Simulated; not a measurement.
# Vibrational modes of YSb

YSb in the hexagonal space group P6₃/mmc, a = 4.290 Å and c = 7.408 Å. Drawn is one of the zone-centre modes. The arrows give direction and relative size of each atom's displacement. Modes computed with PBEsol by linear response (a plane-wave cutoff of 420 eV and 12 × 12 × 6 k-points), at the computed lattice constants.

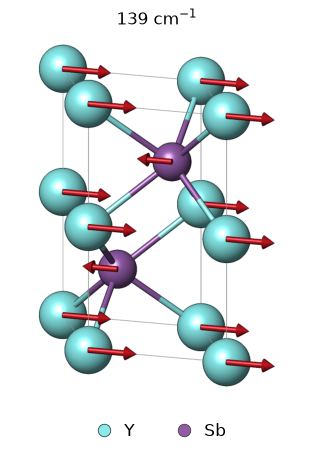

The mode at 139 cm⁻¹ is twofold, so the motion can also point elsewhere; in it Y has 58 % of the kinetic energy.

This is a hypothetical crystal: its structure was drawn up for calculations, not measured.

Cost of the run (DFPT phonons, PBEsol, YSb, 4 atoms, k-mesh 12×12×6, cutoff 420 eV): 64 s of wall time on 4 threads of Intel Xeon 6975P-C (Granite Rapids), shared host.
